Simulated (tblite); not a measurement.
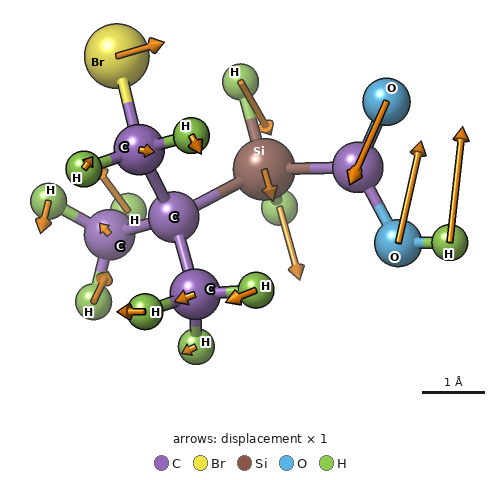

A relaxation of C5H11BrO2Si. The starting structure is drawn; orange arrows show the displacements, at their true length. The two geometries are superimposed by the best rigid fit.

A ball-and-stick model, seen at a tilt.

Method: GFN2-xTB geometry optimisation, gas phase in tblite. 

What did the optimiser do to the structure, and how much energy did it gain?

Answer. The atom that moves furthest after the best rigid fit is an H atom (1.97 Å). By element the largest moves are H 1.97 Å, O 1.82 Å, Br 0.94 Å, Si 0.57 Å, C 0.38 Å. Some distances before and after: Br–H 2.206 → 3.152 Å, Br–C 2.988 → 3.349 Å, Br–Si 3.058 → 3.338 Å, C–Si 1.836 → 1.921 Å. Bond angles that change, for instance: C–Si–H 105.5° → 114.3°, C–C–H 104.6° → 111.1°, C–Si–C 113.4° → 107.1°. Among other motions, groups turn about C–Si by about 130°, C–C by about 55°, C–Si by about 35°. After 206 geometry steps the energy has fallen by 171.3 kJ/mol. Cost: 1.7 s on 1 thread of Arm Neoverse V2 (shared host).
